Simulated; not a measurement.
# What other settings do to the phonons of KTaSe3 (model cell, started as cubic perovskite with Ta in the octahedra)

Wanted: the effect of changed and faulty phonon settings on KTaSe3 (model cell, started as cubic perovskite with Ta in the octahedra).

Method: DFT LDA, scalar-relativistic, plane waves, PAW; PAW set soft_1.

The structure was built from a prototype and need not be the compound's stable phase.

## Step 1: The starting structure

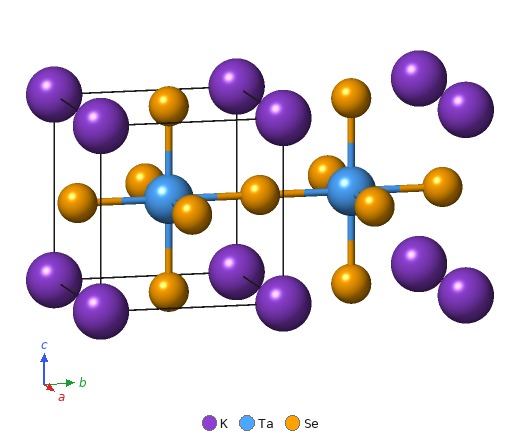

The starting structure, seen slightly off an axis (potassium purple, tantalum blue, selenium orange). 1×2×1 cells are drawn. Some periodic images of atoms are drawn too.

## Step 2: Modes at Γ

The cell comes from relaxations at this level that are not shown. The zone centre comes first: it holds the modes that light can see, as far as symmetry allows. No field response is asked, since the mesh shows no gap.

Input file input.yaml:

```yaml
crystal:
  lattice:
    - [4.998906978, 0.0, 0.0]
    - [0.0, 4.998906978, 0.0]
    - [0.0, 0.0, 4.998906978]
  atoms:
    - { symbol: K, position: [0.0, 0.0, 0.0] }
    - { symbol: Ta, position: [0.5, 0.5, 0.5] }
    - { symbol: Se, position: [0.5, 0.5, 0.0] }
    - { symbol: Se, position: [0.5, 0.0, 0.5] }
    - { symbol: Se, position: [0.0, 0.5, 0.5] }
kpoints:
  mp_grid: { grid: [8, 8, 8] }
hamiltonian:
  xc: lda
  pseudopotentials: { kind: paw, paw: { folder: soft_1 }, xc_functional: pbe }
scf:
  occupations: { method: methfessel_paxton, width: 0.2 }
output:
  eigenvalues: true
phonons:
  method: dfpt
```

Run with:

```bash
dft run input.yaml --threads 4 --pin off --max-ram 16384MiB --backend cpu --events-out ev --progress --plain --runs-dir out
```

Numbers of over 12 decimals in the logs are rounded to 6 here.

Output:

```text
zone centre: on kpoints.mp_grid the ground state, and the responses unless they are solved on pairs of k-points, stand on 125 of the mesh's 512 k-points, reduced under 8 symmetry operations, with k and −k counted as one. Each operation leaves every solved displacement unchanged or reverses it
Engine: dft, aarch64-unknown-linux-gnu
Pseudopotentials: kind: paw
Pseudopotential: K, paw, valence charge 9, recommended cutoff 420 eV (normal), soft_1/K.paw
Pseudopotential: Ta, paw, valence charge 13, recommended cutoff 420 eV (normal), soft_1/Ta.paw
Pseudopotential: Se, paw, valence charge 16, recommended cutoff 420 eV (normal), soft_1/Se.paw
Functional definition: SPW92
  exchange = slater_x
  correlation = pw_c
Crystal: 5 atoms, lattice volume = 124.918 Å³
Basis set: ecut = 420 eV, 2469 PW (Γ), exchange–correlation on 72×72×72 points (8 copies of the dense FFT grid, shifted against one another)
Bands: 42, of which v1, the nominal top of the filled ones, is band 35 counted from 1 (34 counted from 0)
Symmetry: 48 space group operations
k-points: 125 of 512 (irreducible under 8 space group operations)
Non-local potential: K, projectors of the file, l = 0: 3, l = 1: 2, l = 2: 2
Non-local potential: Ta, projectors of the file, l = 0: 3, l = 1: 2, l = 2: 2, l = 3: 1
Non-local potential: Se, projectors of the file, l = 0: 2, l = 1: 2, l = 2: 3, l = 3: 1
PAW form: soft (Blöchl's): semilocal exchange-correlation on the pseudo side does not see the compensation charge
PAW frozen core: K, regenerated for the run's functional, and the local potential with it (the file was generated under x = pbe(κ = 0.804, μ = 0.219515), c = pbe(β = 0.066725))
PAW frozen core: Ta, regenerated for the run's functional, and the local potential with it (the file was generated under x = pbe(κ = 0.804, μ = 0.219515), c = pbe(β = 0.066725))
PAW frozen core: Se, regenerated for the run's functional, and the local potential with it (the file was generated under x = pbe(κ = 0.804, μ = 0.219515), c = pbe(β = 0.066725))
PAW one-centre angular grid: K, 110 points (default); XC on 64 Gauss nodes
PAW one-centre angular grid: Ta, 590 points (default); XC on 64 Gauss nodes
PAW one-centre angular grid: Se, 590 points (default); XC on 64 Gauss nodes
Initial density: superposition of atomic densities (chi_scale 0.1, normalization cell, long waves kept (reshape's long-wave potential 0.00 eV rms))
Initial wavefunctions: pseudopotential atomic-orbital guess
Functional: x = slater, c = lda
SCF iter   1: F=—  HF=-27334.667809 eV  |F-HF|=—  |Δ(HF+E_count)|=         —  Δρ=4.68e-2  dr2=4.82e0  ethr=3.10e-3  ⟨swp⟩=7.6  Hψ=20026  notcnv=0
preconditioner: auto → Kerker (q_TF=auto, 2.477 Å⁻¹)  [metal: Δε(μ)=0.057 eV  Ē_g=10.276 eV  σ=0.200 eV  W_gap=0.24  n_scr=26 (ndim 8)  ℏωp=18.2 eV  f_vac=0.008  D(μ)=3.45/eV (n_scr^D=26)]
SCF iter   2: F=—  HF=-27333.747831 eV  |F-HF|=—  |Δ(HF+E_count)|=   9.20e-1  S|Δr|=    0.00e0  Δρ=2.40e-2  dr2=1.29e0  ethr=3.10e-3  ⟨swp⟩=2.1  Hψ=7817  notcnv=0  defer=210
SCF iter   3: F=—  HF=-27333.344701 eV  |F-HF|=—  |Δ(HF+E_count)|=   4.03e-1  S|Δr|=    0.00e0  Δρ=5.89e-3  dr2=9.96e-2  ethr=1.84e-3  ⟨swp⟩=2.4  Hψ=7763  notcnv=0  defer=210
SCF iter   4: F=—  HF=-27333.312585 eV  |F-HF|=—  |Δ(HF+E_count)|=   3.21e-2  S|Δr|=    0.00e0  Δρ=3.05e-3  dr2=3.68e-2  ethr=1.42e-4  ⟨swp⟩=2.0  Hψ=10169  notcnv=0  defer=211
SCF iter   5: F=—  HF=-27333.295162 eV  |F-HF|=—  |Δ(HF+E_count)|=   1.74e-2  S|Δr|=    0.00e0  Δρ=1.42e-3  dr2=5.37e-3  ethr=5.26e-5  ⟨swp⟩=2.3  Hψ=9087  notcnv=0  defer=211
SCF iter   6: F=—  HF=-27333.293291 eV  |F-HF|=—  |Δ(HF+E_count)|=   1.87e-3  S|Δr|=    0.00e0  Δρ=3.60e-4  dr2=2.85e-4  ethr=7.68e-6  ⟨swp⟩=2.0  Hψ=6830  notcnv=0  defer=211
SCF iter   7: F=—  HF=-27333.293276 eV  |F-HF|=—  |Δ(HF+E_count)|=   1.51e-5  S|Δr|=    0.00e0  Δρ=1.29e-4  dr2=3.78e-5  ethr=4.08e-7  ⟨swp⟩=2.0  Hψ=6774  notcnv=0  defer=211
SCF iter   8: F=—  HF=-27333.293275 eV  |F-HF|=—  |Δ(HF+E_count)|=   9.91e-7  S|Δr|=    0.00e0  Δρ=3.43e-5  dr2=2.86e-6  ethr=5.39e-8  ⟨swp⟩=2.0  Hψ=6018  notcnv=0  defer=211
SCF iter   9: F=—  HF=-27333.293275 eV  |F-HF|=—  |Δ(HF+E_count)|=   4.43e-7  S|Δr|=    0.00e0  Δρ=1.03e-5  dr2=2.51e-7  ethr=4.09e-9  ⟨swp⟩=2.0  Hψ=9262  notcnv=0  defer=211
SCF iter  10: F=—  HF=-27333.293275 eV  |F-HF|=—  |Δ(HF+E_count)|=   4.91e-8  S|Δr|=    0.00e0  Δρ=2.96e-6  dr2=1.16e-8  ethr=3.59e-10  ⟨swp⟩=2.2  Hψ=8218  notcnv=0  defer=211
SCF iter  11: F=—  HF=-27333.293275 eV  |F-HF|=—  |Δ(HF+E_count)|=   5.94e-9  S|Δr|=    0.00e0  Δρ=5.53e-7  dr2=4.42e-10  ethr=1.65e-11  ⟨swp⟩=2.0  Hψ=5773  notcnv=0  defer=211
SCF iter  12: F=—  HF=-27333.293275 eV  |F-HF|=—  |Δ(HF+E_count)|=  2.29e-10  S|Δr|=    0.00e0  Δρ=1.62e-7  dr2=3.47e-11  ethr=1.00e-12  ⟨swp⟩=2.2  Hψ=9201  notcnv=0  defer=211
SCF iter  13: F=-27333.293275 eV  HF=-27333.293275 eV  |F-HF|=1.46e-11  |Δ(HF+E_count)|=  3.64e-12  S|Δr|=    0.00e0  Δρ=3.33e-8  dr2=9.39e-13  ethr=1.00e-12  ⟨swp⟩=11.7  Hψ=28483  notcnv=0
SCF 1 converged in 13 iterations: F = -27333.293275 eV  dr2 = 9.39e-13
  greatest PAW one-centre occupation: 1.000 electrons in one spin orbital (limit 2), on the Se atom at site 4 (counted from 0), in its partial waves of l = 2
DFPT response loops at Γ: preconditioner auto → Kerker (q_TF=auto, 2.477 Å⁻¹) (partly filled bands, converged f_vac=0.042); β = 1.00, the filter's whole step (`scf.mixing.beta` (0.50) is not read by the response loops under this deck's `scf.mixing.preconditioner`; to damp them name `kerker` or `kerker_dos`, under which they read `scf.mixing.beta`, and type it under 1.00, their step now; both keys bind the ground state too); Broyden in place of MSR1
SCF converged after 13 iterations
Stability not checked: this state was not tested for a lower state beside it, because cold or Methfessel-Paxton smearing, or corrected tetrahedra, fill the levels in a way that the test cannot read (fill_not_monotonic; see scf.lower_state_search)
Free energy (F): -27333.293275 eV
Harris-Foulkes:  -27333.293275 eV  (|F-HF|=1.46e-11)
Internal energy: -27333.281853 eV  (E = F + TS)
E sigma→0 (E₀):  -27333.290420 eV
Entropy (-TS):   -0.011422 eV (-2.284 meV/atom)
Fermi energy:    8.278294 eV
Step filling:    the computed levels leave a gap of 0.0714 eV = 0.4 smearing widths at the electron count; against every level under it full and every level over it empty, smearing changes F+E_penalty+E_count by -2.560 meV and its σ→0 estimate by +0.295 meV
--- Per-component energies (eV) ---
  E_band       = -1468.784411
  E_kinetic    = 983.652234
  E_local      = -10023.614349  (includes V_loc(G=0)·N_el)
  E_nonlocal   = -1042.091052
  E_hartree    = 5002.893353
  E_xc         = -706.878236
  E_vxc        = -670.917186  (∫ρ·V_xc dr)
  E_paw        = -14938.060108  (= ΣΔE_a)
  E_vpaw       = -721.599687  (= ΣTr[D̂ρ^β])
  E_aug_tail   = -0.001027  (compensation charges beyond the density's cutoff)
  E_ewald      = -6616.351246
  E_core_change = 7.168577  (= ΣΔE_core)
  E_smearing   = -0.011422  (= −TS)
  E_closure    = 0.000000  (closes the sum)
  Σ components = -27333.293275   (vs F -27333.293275, Δ=0.00e0)
--- Band table (eV; the first three rows and the last of 125) ---
  k-point 0: bands = [... 31 lower, 6.9847, 7.4134, 7.4134, 7.4134, 7.7858, 7.7858, 7.7858, 9.8038, ... 3 higher]
  k-point 1: bands = [... 31 lower, 6.8767, 7.1222, 7.4227, 7.4874, 7.4874, 8.3395, 8.3395, 9.8178, ... 3 higher]
  k-point 2: bands = [... 31 lower, 6.2446, 6.6428, 7.4457, 7.4753, 7.4753, 9.2217, 9.2217, 9.8428, ... 3 higher]
  k-point 124: bands = [... 31 lower, 3.6641, 8.5047, 8.5047, 8.5047, 10.4980, 10.4980, 10.4980, 11.5624, ... 3 higher]
--- Phonons (Γ-DFPT): 4 representative perturbations + reference, on 125 of 512 k-points (Σ response iterations 13) ---
  k mesh reduced under 8 symmetry operations, with k and −k counted as one. Each operation leaves every solved displacement unchanged or reverses it
  ASR residual: 4.046e-5 → 0.000e0 eV/Å²; symmetrization residual: 5.599e-6 eV/Å²
  ASR residual per site (eV/Å²): 1.07e-5 1.04e-6 4.05e-5 4.05e-5 4.05e-5
  Γ frequencies (cm⁻¹): 0.00 0.00 0.00 45.85 45.85 45.85 61.21 61.21 61.21 80.42 80.42 80.42 230.71 230.71 230.71
  non-analytic LO–TO correction: not included (Born effective charges unavailable; polar crystals: no LO–TO splitting at Γ)
```

Wall time 1.7 min (4 threads of Arm Neoverse V1, shared host); peak memory 2.2 GiB; 6.5 min of CPU time.

In the SCF lines HF is the Harris–Foulkes energy and dr2 the Hartree energy of the density residual, in eV; the loop may stop once dr2 is under the threshold and the program's other checks hold. Hψ counts applications of the Hamiltonian.

This step gave:

- volume per atom: 24.98 Å³
- gap on the k-mesh: 0 eV
- sum-rule residual before enforcement: 4.05e-5 eV/Å²
- point group: m-3m
- highest optical mode at the zone centre (no LO-TO term): 230.7 cm⁻¹
- lowest optical zone-centre mode: 45.85 cm⁻¹

Patterns of degenerate modes are one choice out of their space. The modes at Γ (shares of kinetic energy by element, %):

| mode | frequency (cm⁻¹) | symmetry | K % | Ta % | Se % |
| --- | --- | --- | --- | --- | --- |
| 1 | 0.0 | acoustic | 9 | 40 | 52 |
| 2 | 0.0 | acoustic | 9 | 40 | 52 |
| 3 | 0.0 | acoustic | 9 | 40 | 52 |
| 4 | 45.9 | T1u | 22 | 48 | 30 |
| 5 | 45.9 | T1u | 22 | 48 | 30 |
| 6 | 45.9 | T1u | 22 | 48 | 30 |
| 7 | 61.2 | T2u | 0 | 0 | 100 |
| 8 | 61.2 | T2u | 0 | 0 | 100 |
| 9 | 61.2 | T2u | 0 | 0 | 100 |
| 10 | 80.4 | T1u | 69 | 3 | 27 |
| 11 | 80.4 | T1u | 69 | 3 | 27 |
| 12 | 80.4 | T1u | 69 | 3 | 27 |
| 13 | 230.7 | T1u | 0 | 9 | 91 |
| 14 | 230.7 | T1u | 0 | 9 | 91 |
| 15 | 230.7 | T1u | 0 | 9 | 91 |

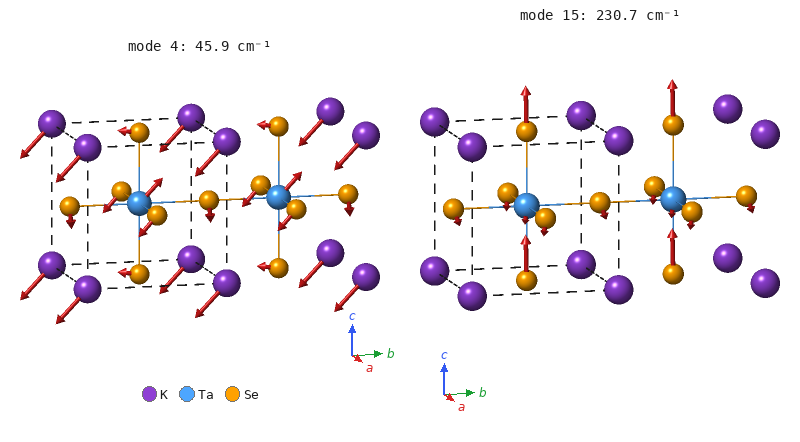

Displacement patterns of modes 4 and 15 at Γ; arrows are exaggerated. 1×2×1 cells are drawn. Some periodic images of atoms are drawn too.

Before it was imposed, the acoustic sum rule was missed by 4.0e-5 eV/Å². Small misses are needed for a sound result but don't prove that mesh and cutoff are converged. The lowest optical mode is real, 45.9 cm⁻¹.

## Step 3: The dispersion

Stability and thermal properties need the whole zone. Linear response on a 2×2×2 q mesh gives force constants as far as a supercell of that size would.

input.yaml, as its differences from that of step 2:

```diff
@@ -22 +22,8 @@
   method: dfpt
+  qmesh: [2, 2, 2]
+  temperatures: { t_max: 1000, t_step: 50 }
+  qpath:
+    path:
+      - [[0.0, 0.0, 0.0], [0.0, 0.5, 0.0], [0.5, 0.5, 0.0], [0.0, 0.0, 0.0], [0.5, 0.5, 0.5], [0.0, 0.5, 0.0]]
+      - [[0.5, 0.5, 0.5], [0.5, 0.5, 0.0]]
+    npoints: 10
```

Output:

```text
[...]
Crystal: 5 atoms, lattice volume = 124.918 Å³
Basis set: ecut = 420 eV, 2469 PW (Γ), exchange–correlation on 72×72×72 points (8 copies of the dense FFT grid, shifted against one another)
Bands: 42, of which v1, the nominal top of the filled ones, is band 35 counted from 1 (34 counted from 0)
Symmetry: 48 space group operations
k-points: 35 of 512
[...]
SCF iter   1: F=—  HF=-27334.667826 eV  |F-HF|=—  |Δ(HF+E_count)|=         —  Δρ=4.68e-2  dr2=4.82e0  ethr=3.10e-3  ⟨swp⟩=7.5  Hψ=5542  notcnv=0
[...]
SCF iter  13: F=-27333.293275 eV  HF=-27333.293275 eV  |F-HF|=0.00e0  |Δ(HF+E_count)|=  3.64e-12  S|Δr|=    0.00e0  Δρ=3.29e-8  dr2=8.87e-13  ethr=1.00e-12  ⟨swp⟩=11.2  Hψ=7804  notcnv=0
SCF 1 converged in 13 iterations: F = -27333.293275 eV  dr2 = 8.87e-13
[...]
iter 1 solved again at ethr=2.21e-7 eV; its pass at ethr=3.10e-3 eV (dr2=1.55e-4 eV) is discarded
SCF iter   1: F=—  HF=-27333.293275 eV  |F-HF|=—  |Δ(HF+E_count)|=         —  Δρ=1.01e-6  dr2=9.99e-10  ethr=2.21e-7  ⟨swp⟩=3.0  Hψ=8588  notcnv=0
eigensolver tolerance schedule: the retry pair's looser diagonalisation over-reported the residual by 154956.17 of it (diagonalisation noise at an unbounded share of the residual, at the tolerance the schedule requests for it); recorded, not acted on — ethr = c·dr2/N_el stays at c = 1.0e-1
[...]
SCF iter   2: F=—  HF=-27333.293275 eV  |F-HF|=—  |Δ(HF+E_count)|=   6.53e-7  S|Δr|=    0.00e0  Δρ=1.12e-6  dr2=1.33e-9  ethr=1.43e-12  ⟨swp⟩=3.9  Hψ=4240  notcnv=0
[...]
SCF iter   5: F=-27333.293275 eV  HF=-27333.293275 eV  |F-HF|=3.64e-12  |Δ(HF+E_count)|=  5.09e-11  S|Δr|=    0.00e0  Δρ=2.58e-8  dr2=1.21e-12  ethr=1.00e-12  ⟨swp⟩=3.1  Hψ=4802  notcnv=0
SCF 2 converged in 5 iterations: F = -27333.293275 eV  dr2 = 1.21e-12
[...]
phonons: the bands overlap, so this run is a metal and interpolates without the dipole-dipole term. If the crystal is really an insulator or semiconductor, its LO-TO splitting is missing
NSCF: frozen V_eff on 35 k-points
[...]
DFPT response loops at q = (0, 0, 0) (fractional): preconditioner auto → Kerker (q_TF=auto, 2.477 Å⁻¹) (partly filled bands, converged f_vac=0.042); β = 1.00, the filter's whole step (`scf.mixing.beta` (0.50) is not read by the response loops under this deck's `scf.mixing.preconditioner`; to damp them name `kerker` or `kerker_dos`, under which they read `scf.mixing.beta`, and type it under 1.00, their step now; both keys bind the ground state too); Broyden in place of MSR1
[...]
SCF converged after 13 iterations
[...]
Free energy (F): -27333.293275 eV
[...]
Internal energy: -27333.281853 eV  (E = F + TS)
E sigma→0 (E₀):  -27333.290420 eV
Entropy (-TS):   -0.011422 eV (-2.284 meV/atom)
Fermi energy:    8.278294 eV
[...]
--- Band table (eV; the first three rows and the last of 35) ---
  k-point 0: bands = [... 31 lower, 6.9847, 7.4134, 7.4134, 7.4134, 7.7858, 7.7858, 7.7858, 9.8038, ... 3 higher]
  k-point 1: bands = [... 31 lower, 6.8767, 7.1222, 7.4227, 7.4874, 7.4874, 8.3395, 8.3395, 9.8178, ... 3 higher]
  k-point 2: bands = [... 31 lower, 6.2446, 6.6428, 7.4457, 7.4753, 7.4753, 9.2217, 9.2217, 9.8428, ... 3 higher]
  k-point 34: bands = [... 31 lower, 3.6641, 8.5047, 8.5047, 8.5047, 10.4980, 10.4980, 10.4980, 11.5624, ... 3 higher]
--- Phonons (Γ-DFPT): 4 representative perturbations + reference (Σ response iterations 13) ---
  ASR residual: 3.631e-5 → 0.000e0 eV/Å²; symmetrization residual: 5.595e-6 eV/Å²
  ASR residual per site (eV/Å²): 1.09e-5 4.12e-6 3.63e-5 3.63e-5 3.63e-5
[...]
--- Phonons (arbitrary-q DFPT): 4 irreducible q on the 2×2×2 mesh ---
  q = [0.0000, 0.0000, 0.0000] (star 1, of the zone-centre solve; hermiticity 8.94e-7, symmetrization 8.25e-12): -0.00 -0.00 0.00 45.85 45.85 45.85 61.21 61.21 61.21 80.42 80.42 80.42 230.71 230.71 230.71
  q = [0.0000, 0.0000, -0.5000] (star 3, 9 solved perturbations in 975 linear systems a pass and spin channel, the states on 125 of 512 k-point pairs; hermiticity 5.75e-7, symmetrization 1.16e-12): 13.03 13.03 58.79 58.79 66.56 66.56 74.00 75.70 91.76 94.53 94.53 148.07 229.36 229.36 263.67
[...]
sum rule: each row above includes the acoustic sum rule's correction from the zone centre's row sums; it moved no ω² by more than (0.35 cm⁻¹)²
  mesh force constants: q→R imaginary residual 2.22e-18; ASR residual 3.631e-5 → 0.000e0 eV/Å²; symmetrization residual 1.066e-14 eV/Å²
  interpolated dispersion: 62 rows × 15 modes
  density of states and harmonic sums: on the 14×14×14 q-mesh, interpolated from the force constants of a 2×2×2 supercell (no non-analytic term)
  largest difference from the sums on the solved wave vectors: F 2.31e-1 eV, S 3.14e-4 and C_V 8.49e-5 eV/K
  zero-point energy: 0.095539 eV/cell   skipped modes (ω ≤ 0): 120, of them read as no rigid motion or as one in doubt: 117 (7.853e-1 modes/cell left out, lowest -126.59 cm⁻¹)   left out of the sums: 5.24e-2 of the cell's modes: C_V's classical limit lies that fraction below 3 k_B per atom; for a crystal, a wire or a layer, F and S can be off by more, and a phonons.interpolated_qmesh denser along its periods is the remedy for the sampling
```

Elapsed: 7.8 min, on 4 threads; peak memory 1.8 GiB; 30 min of CPU time.

Numbers from this step:

```yaml
sum_rule_residual_before_enforcement: 3.63e-5 eV/Å²
lowest_frequency_on_the_path: -126.6 cm⁻¹
highest_frequency_on_the_path_or_at_a_solved_wavevector: 302.9 cm⁻¹
lowest_mode_on_the_q_mesh_acoustic_modes_at_gamma_apart: -126.6 cm⁻¹
```

Frequencies (cm⁻¹) solved at each irreducible wavevector; negative means imaginary. Frequencies by wavevector, by row:

| q in reciprocal lattice units | star | mode 1 | mode 2 | mode 3 | mode 4 | mode 13 | mode 14 | mode 15 |
| --- | --- | --- | --- | --- | --- | --- | --- | --- |
| 0 0 0 | 1 | 0 | 0 | 0 | 45.9 | 230.7 | 230.7 | 230.7 |
| 0 0 -0.5 | 3 | 13 | 13 | 58.8 | 58.8 | 229.4 | 229.4 | 263.7 |
| 0 -0.5 -0.5 | 3 | -45.4 | -19.4 | 65 | 65 | 149.5 | 228.3 | 284.8 |
| -0.5 -0.5 -0.5 | 1 | -126.6 | -126.6 | -48.8 | -48.8 | 149.6 | 149.6 | 302.1 |

Symmetry leaves 4 wavevectors to solve. The lowest mode among them, the acoustic zeros apart, lies at q = (-0.5, -0.5, -0.5) and is imaginary, 126.6i cm⁻¹, so the energy falls along it.

[end of part 1 of 2]

[Logs are printed without paths, hosts, clocks, repeated set-up lines and the standing remarks that a program may print on its own settings, such as how far it seeks lower states.]

[Hosts, paths, dates, database ids (printed as entryN), source tags and the programs' standing remarks are cut or masked in the printed files.]
